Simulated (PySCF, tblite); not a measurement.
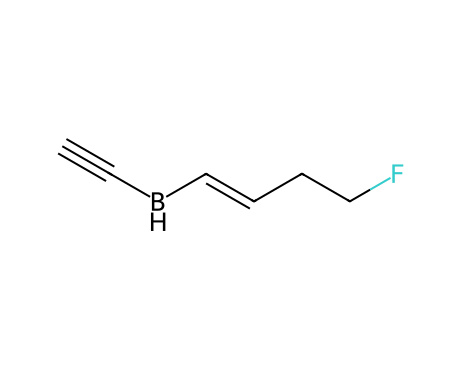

> Write the SMILES.

C#CB/C=C/CCF

> What is the molecular formula?

C6H8BF.

> An optimisation with GFN2-xTB gave a structure of which point group?

C1. Other conformers may differ.

More results for the same structure follow; atom numbers are the same in all pictures, views and colours differ. Computed geometry: GFN2-xTB optimisation. A GFN2-xTB frequency run at this geometry shows a minimum.

**Electronic properties**

A GFN2-xTB frequency run at this geometry shows a minimum. Method: B3LYP/def2-SVPD, gas phase (PySCF 2.14.0). Excitations: vertical, linear response.

> Give the brightest of the 8 lowest singlets at this level.

4.89 eV.

> Estimate the HOMO energy (Kohn–Sham orbital).

−7.75 eV.

> What is the mean static polarisability?

94.9 bohr³.

> Give the lowest vertical singlet excitation at this level.

3.90 eV.

**Dipole moment**

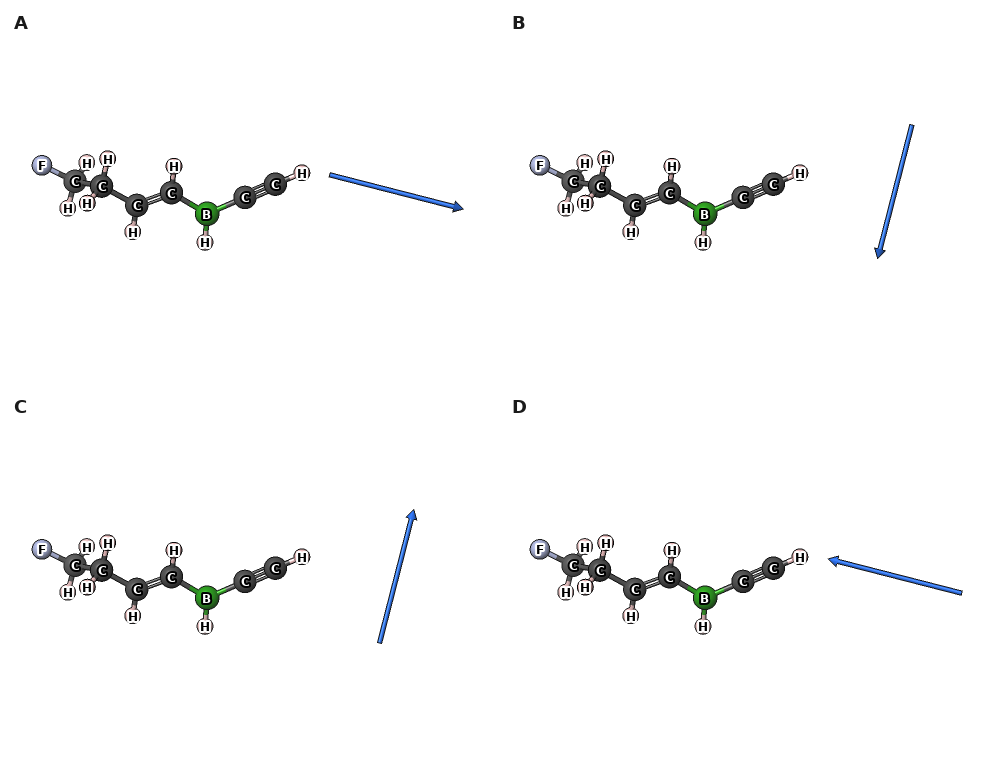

The same molecule four times, each with an arrow. A GFN2-xTB frequency run at this geometry shows a minimum. Method: B3LYP/def2-SVPD, gas phase (PySCF 2.14.0).

> Which arrow points along the dipole moment, from the negative to the positive end?

A. The dipole moment is 0.76 D.

**NMR shielding**

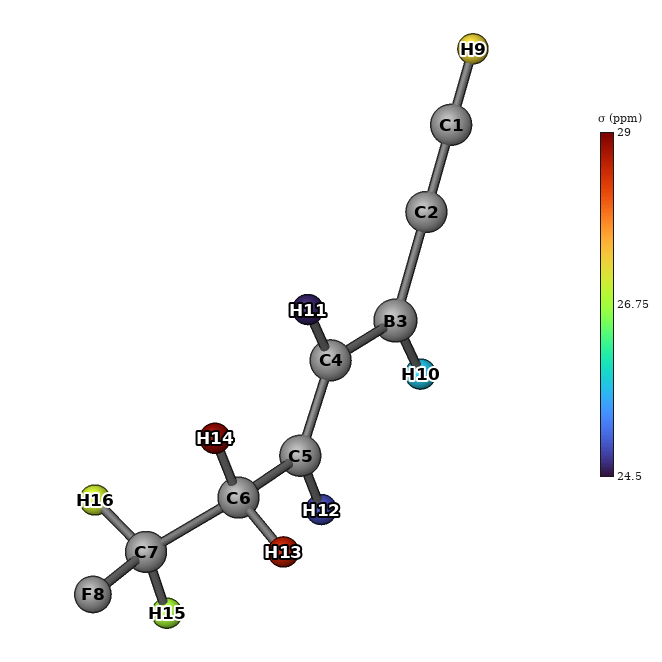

Atoms are coloured by their isotropic NMR shieldings (H only, the others grey). A GFN2-xTB frequency run at this geometry shows a minimum. Properties computed with GIAO PBE0/pcSseg-1 NMR shielding, non-relativistic, gas phase (PySCF 2.14.0).

> Which H atom is the most shielded (lowest chemical shift)?

H14 (28.89 ppm).

> Which H atom is the least shielded (highest chemical shift)?

H11 (24.61 ppm).

> How wide is the range of H shifts?

4.28 ppm.

List the isotropic NMR shieldings of the H atoms.

```json
{"atom": "H9", "σ (ppm)": "27.29"}
{"atom": "H10", "σ (ppm)": "25.68"}
{"atom": "H11", "σ (ppm)": "24.61"}
{"atom": "H12", "σ (ppm)": "24.86"}
{"atom": "H13", "σ (ppm)": "28.61"}
{"atom": "H14", "σ (ppm)": "28.89"}
{"atom": "H15", "σ (ppm)": "26.80"}
{"atom": "H16", "σ (ppm)": "27.04"}
```

**Charges**

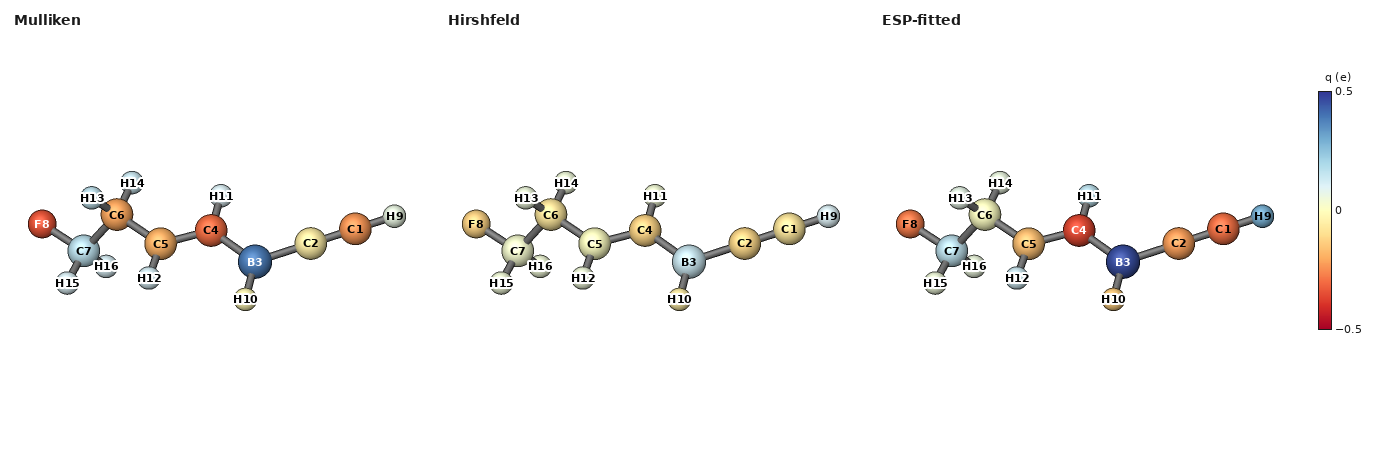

Atomic charges of one calculation by 3 schemes, on one colour scale. A GFN2-xTB frequency run at this geometry shows a minimum. Method: PBE0/pcSseg-1 (PySCF 2.14.0).

> On which atom do the schemes disagree most?

On B3 (from 0.14 to 0.46 e).

List the charges (e), one line for each set of equivalent atoms.

```
atom  Mulliken  Hirshfeld  ESP-fitted
  C1     −0.23      −0.07       −0.29
  C2     −0.05      −0.11       −0.22
  B3      0.39       0.14        0.46
  C4     −0.29      −0.12       −0.36
  C5     −0.19       0.01       −0.16
  C6     −0.21      −0.07        0.01
  C7      0.17       0.03        0.16
  F8     −0.34      −0.12       −0.27
  H9      0.07       0.10        0.29
 H10     −0.02      −0.05       −0.13
 H11      0.10       0.04        0.16
 H12      0.11       0.05        0.13
 H13      0.15       0.05        0.07
 H14      0.13       0.05        0.06
 H15      0.10       0.04        0.05
 H16      0.11       0.04        0.06
```

Mulliken values depend strongly on the basis set and can even reverse the polarity of a bond. The geometry is semi-empirical. Around B such bond lengths and angles can be off by a tenth of an ångström or more and by several degrees, and values that hang on the shape move with them.

Wall-clock times with 16 atoms in the input: PBE0/pcSseg-1 NMR shielding in PySCF, 38 s; TDDFT B3LYP/def2-SVPD in PySCF, 80 s. They ran on one thread of Arm Neoverse N1. The times give a sense of scale, and aren't a controlled comparison. The hosts were shared with other jobs, which can slow a run.
